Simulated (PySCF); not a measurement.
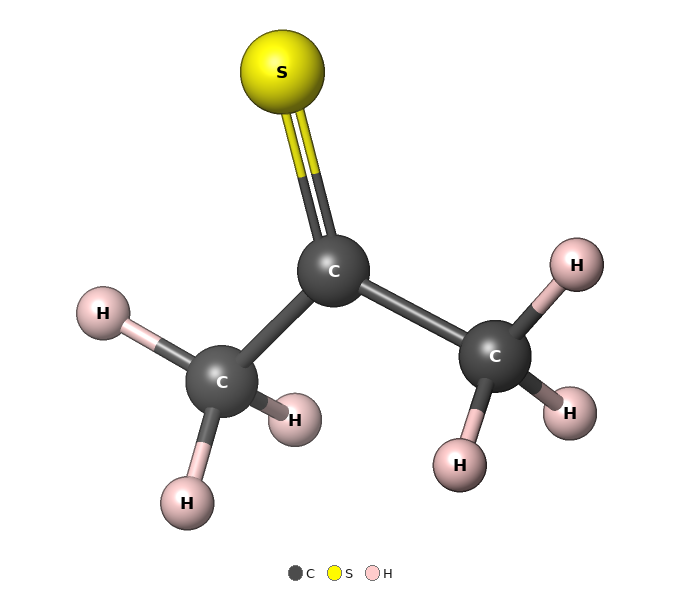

Simulated data, not a measurement (program: PySCF).

Rendered structure (ball-and-stick style). Double and triple bonds are drawn as two and three sticks.

What does the picture show?

It has 10 atoms: 3 carbon, 6 hydrogen and 1 sulfur (C₃H₆S). Its SMILES string is `CC(C)=S`. It has no ring. Coordination: 2 C tetrahedral; 1 C trigonal planar.

The PBE0-D3(BJ)/def2-SVP geometry optimisation behind this (10 atoms in its input) took 16 s of wall time on one thread of Arm Neoverse V2, with a peak memory of 0.38 GiB. The host was shared, so the time is rough.
